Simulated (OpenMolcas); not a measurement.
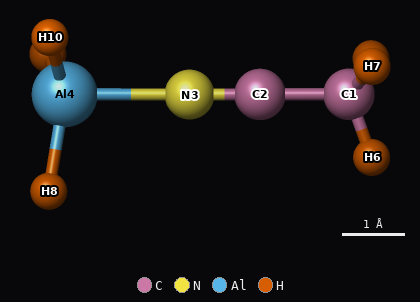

*The input geometry (ball-and-stick view, seen at a tilt; atoms are numbered from 1 in the order of the input). Sticks mark near contacts.*

Run report: C₂H₆AlN, excited-state calculation (part 1 of 3)

The run: excited-state calculation of C₂H₆AlN, SMILES CC#[N+][AlH3-]. Method and program: RASPT2/STO-3G (OpenMolcas 26.06).

The geometry comes from this level: PBE0-D4/def2-TZVP.

The input:
```
>>> EXPORT MOLCAS_PRINT=2

&GATEWAY
 Coord
 10
 angstrom
 C       -0.999500       1.544300      -1.216600
 C       -0.344500       0.533500      -0.424400
 N        0.175300      -0.267700       0.204000
 Al       1.099600      -1.682300       1.317900
 H       -1.498900       2.258500      -0.560000
 H       -1.738400       1.077100      -1.869700
 H       -0.261100       2.069000      -1.825000
 H        0.538100      -2.991100       0.588600
 H        0.491000      -1.317100       2.752000
 H        2.621300      -1.275300       1.036200
 Basis=STO-3G
 Group=NoSym

&SEWARD

&RASSCF
 FileOrb=$CurrDir/step2.RasOrb
 Spin=1
 Nactel=10 1 1
 Inactive=14
 Ras1=4
 Ras2=3
 Ras3=3
 CIRoot=2 2 1
 OrbListing=Few
 OrbAppear=Compact

&CASPT2
 Multistate=all
 NoMultistate
```

Run as:
```bash
export MOLCAS_MEM=1860
pymolcas step3.input > step3.log
```

Output:
```
--- Start Module: gateway ---

                                              &GATEWAY

                       available to each process: 1.9 GB of memory, 1 thread

++    Symmetry information:
      ---------------------

                    Character Table for C1

                             E
                    a        1  x, y, xy, Rz, z, xz, Ry, yz, Rx, I
--

++    Basis set information:
      ----------------------

      Basis set label: C.STO-3G.........

      Electronic valence basis set:
      ------------------
      Associated Effective Charge   6.000000 au
      Associated Actual Charge      6.000000 au
      Nuclear Model: Point charge

      Shell  nPrim  nBasis  Cartesian Spherical Contaminant
         s       6       2        X
         p       3       1        X

      Basis set label: N.STO-3G.........

      Electronic valence basis set:
      ------------------
      Associated Effective Charge   7.000000 au
      Associated Actual Charge      7.000000 au
      Nuclear Model: Point charge

      Shell  nPrim  nBasis  Cartesian Spherical Contaminant
         s       6       2        X
         p       3       1        X

      Basis set label: AL.STO-3G.........

      Electronic valence basis set:
      ------------------
      Associated Effective Charge  13.000000 au
      Associated Actual Charge     13.000000 au
      Nuclear Model: Point charge

      Shell  nPrim  nBasis  Cartesian Spherical Contaminant
         s       9       3        X
         p       6       2        X

      Basis set label: H.STO-3G.........

      Electronic valence basis set:
      ------------------
      Associated Effective Charge   1.000000 au
      Associated Actual Charge      1.000000 au
      Nuclear Model: Point charge

      Shell  nPrim  nBasis  Cartesian Spherical Contaminant
         s       3       1        X
--

++    Molecular structure info:
      -------------------------

                    ************************************************
                    **** Cartesian Coordinates / bohr, angstrom ****
                    ************************************************

     Center  Label                x              y              z                     x              y              z
        1      C1              -1.888781       2.918304      -2.299041             -0.999500       1.544300      -1.216600
        2      C2              -0.651011       1.008169      -0.802000             -0.344500       0.533500      -0.424400
        3      N3               0.331269      -0.505880       0.385504              0.175300      -0.267700       0.204000
        4      AL4              2.077943      -3.179086       2.490470              1.099600      -1.682300       1.317900
        5      H5              -2.832510       4.267946      -1.058247             -1.498900       2.258500      -0.560000
        6      H6              -3.285100       2.035424      -3.533221             -1.738400       1.077100      -1.869700
        7      H7              -0.493407       3.909843      -3.448750             -0.261100       2.069000      -1.825000
        8      H8               1.016862      -5.652360       1.112293              0.538100      -2.991100       0.588600
        9      H9               0.927856      -2.488958       5.200526              0.491000      -1.317100       2.752000
       10      H10              4.953539      -2.409968       1.958134              2.621300      -1.275300       1.036200

                    ***************************************
                    *    InterNuclear Distances / bohr    *
                    ***************************************

               1 C1            2 C2            3 N3            4 AL4           5 H5            6 H6
    1 C1       0.000000
    2 C2       2.724303        0.000000
    3 N3       4.884715        2.160412        0.000000
    4 AL4      8.709333        5.985036        3.824629        0.000000
    5 H5       2.061972        3.930745        5.906211        9.600221        0.000000
    6 H6       2.062131        3.931062        5.907009        9.604072        3.363702        0.000000
    7 H7       2.062050        3.930629        5.905947        9.598912        3.363651        3.363648
    8 H8       9.671413        7.128040        5.242568        3.023632       10.860082        9.959402
    9 H9       9.665166        7.124117        5.241465        3.023803        9.948284       10.700344
   10 H10      9.660816        7.121304        5.240620        3.023901       10.691850       10.853187

               7 H7            8 H8            9 H9           10 H10
    7 H7       0.000000
    8 H8      10.701390        0.000000
    9 H9      10.852402        5.169979        0.000000
   10 H10      9.942014        5.169718        5.169669        0.000000

                    *******************************************
                    *    InterNuclear Distances / angstrom    *
                    *******************************************

               1 C1            2 C2            3 N3            4 AL4           5 H5            6 H6
    1 C1       0.000000
    2 C2       1.441639        0.000000
    3 N3       2.584880        1.143241        0.000000
    4 AL4      4.608781        3.167144        2.023906        0.000000
    5 H5       1.091149        2.080061        3.125432        5.080218        0.000000
    6 H6       1.091233        2.080228        3.125855        5.082256        1.779994        0.000000
    7 H7       1.091190        2.079999        3.125292        5.079525        1.779967        1.779966
    8 H8       5.117892        3.771996        2.774247        1.600037        5.746908        5.270289
    9 H9       5.114586        3.769920        2.773664        1.600127        5.264405        5.662378
   10 H10      5.112284        3.768432        2.773217        1.600180        5.657883        5.743259

               7 H7            8 H8            9 H9           10 H10
    7 H7       0.000000
    8 H8       5.662932        0.000000
    9 H9       5.742844        2.735835        0.000000
   10 H10      5.261087        2.735697        2.735671        0.000000

                    **************************************
                    *    Valence Bond Angles / degree    *
                    **************************************
                          Atom centers                 Phi
                      2 C2       1 C1       5 H5       109.65
                      2 C2       1 C1       6 H6       109.65
                      2 C2       1 C1       7 H7       109.64
                      5 H5       1 C1       6 H6       109.30
                      5 H5       1 C1       7 H7       109.30
                      6 H6       1 C1       7 H7       109.29
                      1 C1       2 C2       3 N3       179.97

           ***************************************************************
           *              Valence Dihedral Angles / degree               *
           ***************************************************************
                    Atom centers                       Phi1     Phi2     Theta
           3 N3       2 C2       1 C1       5 H5        179.97   109.65   -69.97
           3 N3       2 C2       1 C1       6 H6        179.97   109.65   170.02
           3 N3       2 C2       1 C1       7 H7        179.97   109.64    50.03
--

            Nuclear Potential Energy            131.58428350 au

--- Stop Module: gateway /rc=_RC_ALL_IS_WELL_ ---

--- Start Module: seward ---

                                              &SEWARD

                       available to each process: 1.9 GB of memory, 1 thread

               SEWARD will generate:
                  Multipole Moment integrals up to order  2
                  Kinetic Energy integrals
                  Nuclear Attraction integrals (point charge)
                  One-Electron Hamiltonian integrals
                  Velocity integrals
                  Orbital angular momentum around (  0.4296  -0.6488   0.5014 )
                  Velocity quadrupole around (  0.4296  -0.6488   0.5014 )
                  Two-Electron Repulsion integrals

                   Integrals are discarded if absolute value <: 1.00E-14
                   Integral cutoff threshold is set to       <: 1.00E-16

            Nuclear Potential Energy            131.58428350 au

      Basis set specifications :
      Symmetry species         a
      Basis functions           30

--- Stop Module: seward /rc=_RC_ALL_IS_WELL_ ---
--- Module seward spent 1 second ---

--- Start Module: rasscf ---

                                              &RASSCF

                       available to each process: 1.9 GB of memory, 1 thread

      Header of the ONEINT file:
      --------------------------

      OrdInt status: non-squared

      Cartesian coordinates in angstrom:
      -----------------------------------------------------
      No.  Label        X            Y            Z
      -----------------------------------------------------
       1   C1        -0.99950000   1.54430000  -1.21660000
       2   C2        -0.34450000   0.53350000  -0.42440000
       3   N3         0.17530000  -0.26770000   0.20400000
       4   AL4        1.09960000  -1.68230000   1.31790000
       5   H5        -1.49890000   2.25850000  -0.56000000
       6   H6        -1.73840000   1.07710000  -1.86970000
       7   H7        -0.26110000   2.06900000  -1.82500000
       8   H8         0.53810000  -2.99110000   0.58860000
       9   H9         0.49100000  -1.31710000   2.75200000
      10   H10        2.62130000  -1.27530000   1.03620000
      -----------------------------------------------------
      Nuclear repulsion energy =  131.58428350

++    Wave function specifications:
      -----------------------------

      Number of closed shell electrons          28
      Number of electrons in active shells      10
      Max number of holes in RAS1 space          1
      Max nr of electrons in RAS3 space          1
      Number of inactive orbitals               14
      Number of active orbitals                 10
      Number of secondary orbitals               6
      Spin quantum number                      0.0
      State symmetry                             1
--

++    Orbital specifications:
      -----------------------

      Symmetry species                           1
                                                 a
      Frozen orbitals                            0
      Inactive orbitals                         14
      Active orbitals                           10
      RAS1 orbitals                              4
      RAS2 orbitals                              3
      RAS3 orbitals                              3
      Secondary orbitals                         6
      Deleted orbitals                           0
      Number of basis functions                 30
--

++    CI expansion specifications:
      ----------------------------

      Number of CSFs                           155
      Number of spin combinations              195
      Number of determinants                   387
      Number of root(s) required                 2
      Root chosen for geometry opt.              2
      CI roots used                              1     2
      weights                                0.500 0.500
      highest root included in the CI            2
      max. size of the explicit Hamiltonian    155
--

++    Optimization specifications:
      ----------------------------

      RASSCF algorithm: Conventional
      Maximum number of macro iterations       200
      Maximum number of SX iterations          100
      Threshold for RASSCF energy            1.000E-08
      Threshold for max MO rotation          1.000E-01
      Threshold for max BLB element          1.000E-04
      Level shift parameter                  5.000E-01
      Make Quasi-Newton update
--

      The MO-coefficients are taken from the file:
      step2.RasOrb
      Title: RASSCF average (pseudo-natural) orbitals

      Total molecular charge    0.00

      ************************************************************************************************************************
      *                                            Wave function control section                                             *
      ************************************************************************************************************************

                                         RASSCF iterations: Energy and convergence statistics
                                         ----------------------------------------------------
```

The OpenMolcas run behind this (10 atoms in its input) took 17 s of wall time on one thread of Intel Xeon Platinum 8259CL (Skylake/Cascade Lake). The host was shared with other jobs.
